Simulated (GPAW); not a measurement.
## ethene-1,2-dithiol between two Ag chains: current against bias, fitted and tested on a withheld row

System: ethene-1,2-dithiol between two Ag chains, 12 Ag, 2 S, 2 H and 2 C in the cell. Cell as run: a = 9.437, b = 9.000, c = 37.477 Å, angles 90.0, 90.0, 90.0°, 18 atoms. From the study “Settings that the conductance of ethene-1,2-dithiol between two Ag chains needs”.

Method: GPAW LCAO, PAW setups; Landauer transmission from Green's functions with principal layers (ASE), zero bias; GPAW LCAO, PAW setups; Landauer transmission from Green's functions with principal layers (ASE), zero bias (GPAW 26.7.0). Settings shared by all rows: DZP basis, LDA, grid spacing 0.2 Å, smearing width 0.1 eV, energies (-2, 2, 0.05) eV, broadening 0.0001 eV, 1×1×2 SCF mesh, 11 k-points along the leads, period 10.64 Å, temperature 300 K. The geometry was built from estimated bond lengths and not relaxed, so the numbers describe this model structure. Chains and heavy atoms lie in or near one plane, so the lead's one s-like channel couples little or not at all to the π orbitals, which are odd under that mirror; the current goes mainly through σ states, and a contact out of the plane would conduct differently. The currents use the zero-bias T(E) throughout, which holds only while the bias is small against the distance to the nearest feature.

Current through one cell, from the zero-bias transmission. not self-consistent under bias; the bias window is split evenly.

Results; the value marked ? is withheld:

| bias (V) | current (μA) |
| --- | --- |
| 0.1 | 0.0175 |
| 0.2 | 0.0352 |
| 0.5 | ? |
| 1 | 0.1938 |
| 1.5 | 0.3034 |
| 2 | 0.3523 |

Choose a law, fit it, and give the withheld current (bias = 0.5 V).

**Law.** With a transmission fixed at zero bias and a window split evenly, the current is odd in the bias: the first term is the conductance and the next ones follow the change of the transmission across the window. In symbols, I = c1 V + c3 V³ + c5 V⁵, with current in μA.

**Fit.** Least squares on 5 rows gives c1 = 0.171815, c3 = 0.029418 and c5 = -0.0070827.

| bias (V) | computed | fit | computed − fit |
| --- | --- | --- | --- |
| 0.1 | 0.0175 | 0.01721 | 0.00029 |
| 0.2 | 0.0352 | 0.03460 | 0.00060 |
| 1 | 0.1938 | 0.19415 | -0.00035 |
| 1.5 | 0.3034 | 0.30322 | 0.00018 |
| 2 | 0.3523 | 0.35233 | -0.00003 |

In this fit the linear term is a conductance of 0.00222 G₀ (G₀ = 77.48 μS).

**Prediction.** At bias = 0.5 V the law predicts 0.08936 μA. The computed value is 0.0913 μA, 0.00194 above the prediction (2.2 % of it). The row lies between fitted rows, so this is an interpolation. The miss is 5.6 times the rms residual of the fit, 0.00035.

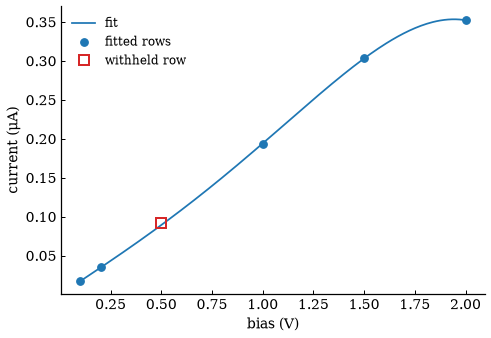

The rows, the fitted law and the withheld row.

Cost of the run (GPAW, transmission, LDA, LCAO, Ag6HCS, 18 atoms, k-mesh 1×1×2, basis dzp, transverse mesh 1×1): 76 s of wall time on 1 thread of Arm Neoverse V2, shared host.

[Hosts, paths, dates, database ids (printed as entryN), source tags and the programs' standing remarks are cut or masked in the printed files.]
